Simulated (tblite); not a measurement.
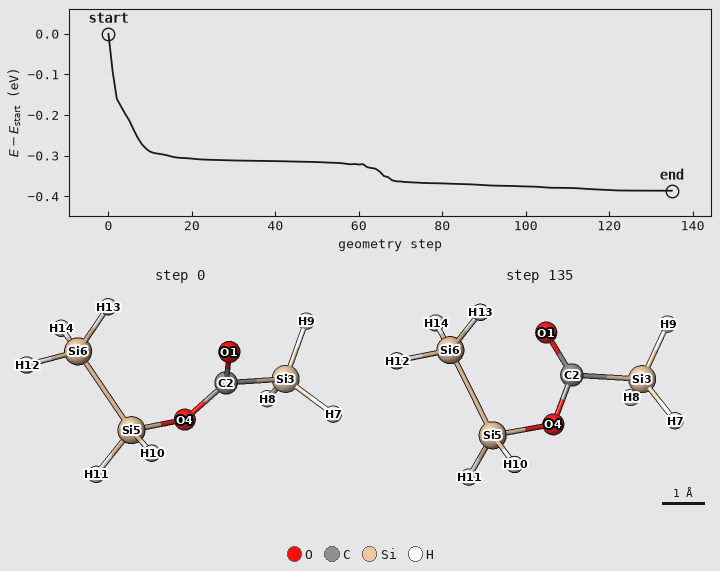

First and last geometry of a relaxation of CH₈O₂Si₃, with the history of the run. Style: ball-and-stick. Shown at a tilt.

All numbers below come from GFN2-xTB geometry optimisation, gas phase in tblite 0.8.0. 

Read the history and describe the run.

Answer. It converged. The atom that moves furthest after the best rigid fit is O1 (1.55 Å). Largest moves by element: O 1.55 Å, H 0.60 Å, C 0.49 Å, Si 0.30 Å. Some distances before and after: O1–Si6 3.643 → 2.637 Å, C2–O4 1.356 → 1.315 Å, Si6–H13 1.499 → 1.462 Å, Si5–H11 1.496 → 1.465 Å. Among the angles between lasting bonds that change: Si6–Si5–H11 108.7° → 120.4°, O4–Si5–H10 110.0° → 98.7°, O1–C2–Si3 116.3° → 125.2°. Among other motions, groups turn about O4–Si5 by about 55°, C2–Si3 by about 55°. After 135 geometry steps the energy has fallen by 0.386 eV. The run took 0.76 s on 1 thread of Arm Neoverse V2, on a shared host.

```json
{"step": "0", "E − E(0), eV": "0.0000"}
{"step": "1", "E − E(0), eV": "-0.0926"}
{"step": "2", "E − E(0), eV": "-0.1600"}
{"step": "3", "E − E(0), eV": "-0.1784"}
{"step": "4", "E − E(0), eV": "-0.1968"}
{"step": "5", "E − E(0), eV": "-0.2135"}
{"step": "6", "E − E(0), eV": "-0.2355"}
{"step": "7", "E − E(0), eV": "-0.2556"}
{"step": "8", "E − E(0), eV": "-0.2717"}
{"step": "9", "E − E(0), eV": "-0.2826"}
{"step": "10", "E − E(0), eV": "-0.2902"}
{"step": "17", "E − E(0), eV": "-0.3051"}
{"step": "23", "E − E(0), eV": "-0.3096"}
{"step": "30", "E − E(0), eV": "-0.3117"}
{"step": "36", "E − E(0), eV": "-0.3127"}
{"step": "43", "E − E(0), eV": "-0.3141"}
{"step": "49", "E − E(0), eV": "-0.3153"}
{"step": "56", "E − E(0), eV": "-0.3185"}
{"step": "63", "E − E(0), eV": "-0.3302"}
{"step": "69", "E − E(0), eV": "-0.3631"}
{"step": "76", "E − E(0), eV": "-0.3673"}
{"step": "82", "E − E(0), eV": "-0.3693"}
{"step": "89", "E − E(0), eV": "-0.3719"}
{"step": "96", "E − E(0), eV": "-0.3741"}
{"step": "102", "E − E(0), eV": "-0.3761"}
{"step": "109", "E − E(0), eV": "-0.3792"}
{"step": "115", "E − E(0), eV": "-0.3820"}
{"step": "122", "E − E(0), eV": "-0.3855"}
{"step": "128", "E − E(0), eV": "-0.3859"}
{"step": "135", "E − E(0), eV": "-0.3862"}
```
